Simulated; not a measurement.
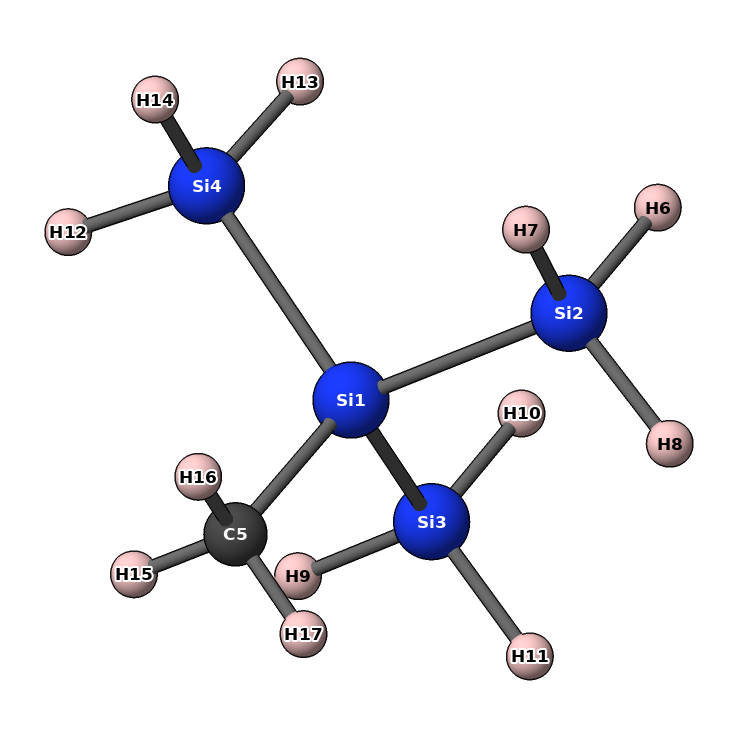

The questions are on Mulliken charges. The geometry was computed by an optimisation with PBE0-D4/def2-TZVP. Method: RKS PBE0-D4/def2-TZVP.

Give the Mulliken charges atom by atom.

| atom | value (e) |
| --- | --- |
| Si1 | 0.08 |
| Si2 | 0.01 |
| Si3 | 0.01 |
| Si4 | 0.01 |
| C5 | −0.49 |
| H6 | −0.01 |
| H7 | −0.01 |
| H8 | −0.01 |
| H9 | −0.01 |
| H10 | −0.01 |
| H11 | −0.01 |
| H12 | −0.01 |
| H13 | −0.01 |
| H14 | −0.01 |
| H15 | 0.15 |
| H16 | 0.15 |
| H17 | 0.15 |

Mulliken values depend strongly on the basis set and can even reverse the polarity of a bond.

Run time: the PBE0-D4/def2-TZVP vibrational analysis behind this needed 4.4 min of wall time on one NVIDIA H100 GPU, with 4 threads of AMD EPYC 7R13. Shared host and GPU; development build.
